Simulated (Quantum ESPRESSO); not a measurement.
# Dipole at the next field: honeycomb InAs, 1 layer

**Set-up.** Quantum ESPRESSO 7.5, vdW-DF-cx, GBRV ultrasoft, PBE files; sawtooth field along the normal with dipole correction, ions clamped, threshold 1e-9 Ry; cell area 16.463 Å².

```
field (V/Å)  dipole (e Å a cell)
          0              0.08199
        0.1              0.11282
        0.2              0.14361
```

To predict: What is the dipole at −0.2 V/Å, and what electrostatic thickness 4πα/A follows from the rows?

**Fit.** The slope is (0.14361 − (0.08199))/0.2 = 0.3081 e Å²/V, so 4πα/A = 180.95 × 0.3081/16.463 = 3.39 Å. Linear response gives p = 0.08199 + 0.3081 × (−0.2) = 0.02037 e Å; a parabola through the three rows gives 0.02021.

**Check.** p = 0.02015 e Å. The line misses by 0.4 % of the induced dipole and the parabola by 0.1 %. The response is linear over this range.

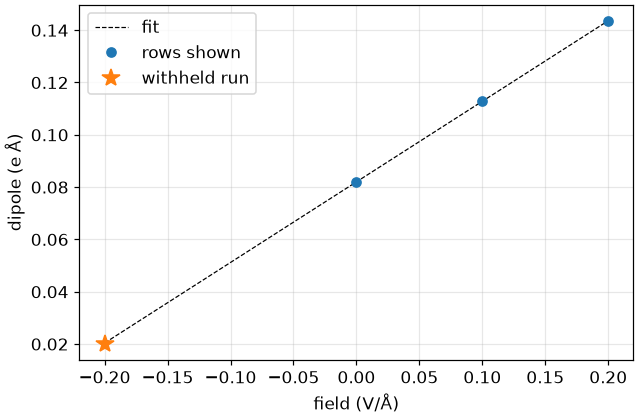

The rows shown, the fit and the withheld run.

**Limits.** Electrons alone respond; local and semilocal functionals tend to overscreen.

Measured cost of this study's runs, whether or not they are used above (Quantum ESPRESSO's pw.x, SCF, vdW-DF-cx, InAs, 2 atoms, k-mesh 6×6×1, cutoff 40 Ry): 4 runs, 28 to 32 s each, on 4 MPI ranks of Arm Neoverse V2, shared host.

[Logs are printed without paths, hosts, clocks, repeated set-up lines and the standing remarks that a program may print on its own settings, such as how far it seeks lower states.]
